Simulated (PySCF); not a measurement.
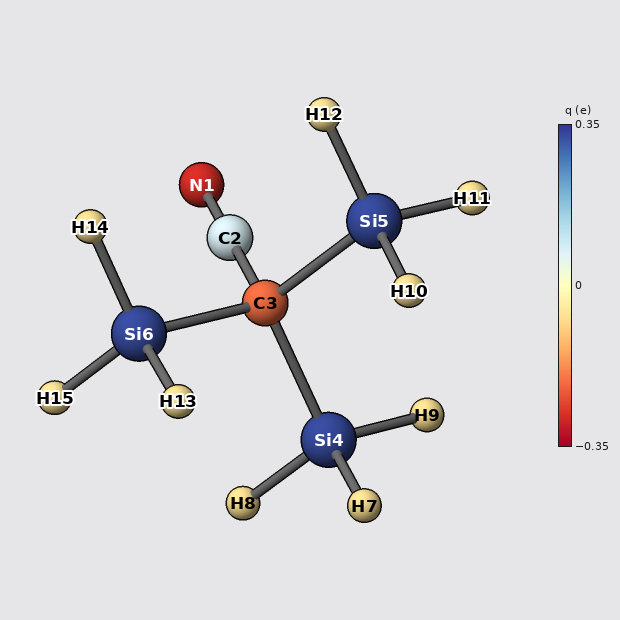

Atoms are coloured by their Hirshfeld charges. The computed structure is the end point of a PBE0-D3(BJ)/def2-SVP optimisation. No frequency run is at hand to confirm it as a minimum. Method: PBE0/pcSseg-1 in chloroform (IEF-PCM) (PySCF 2.14.0).

Give the Hirshfeld charges atom by atom.

```json
{"atom": "N1", "value (e)": "−0.28"}
{"atom": "C2", "value (e)": "0.07"}
{"atom": "C3", "value (e)": "−0.21"}
{"atom": "Si4", "value (e)": "0.32"}
{"atom": "Si5", "value (e)": "0.32"}
{"atom": "Si6", "value (e)": "0.32"}
{"atom": "H7", "value (e)": "−0.06"}
{"atom": "H8", "value (e)": "−0.06"}
{"atom": "H9", "value (e)": "−0.06"}
{"atom": "H10", "value (e)": "−0.06"}
{"atom": "H11", "value (e)": "−0.06"}
{"atom": "H12", "value (e)": "−0.06"}
{"atom": "H13", "value (e)": "−0.06"}
{"atom": "H14", "value (e)": "−0.06"}
{"atom": "H15", "value (e)": "−0.06"}
```

The PBE0/pcSseg-1 NMR shielding run behind this (15 atoms in its input) took 57 s on one thread (processor not recorded).
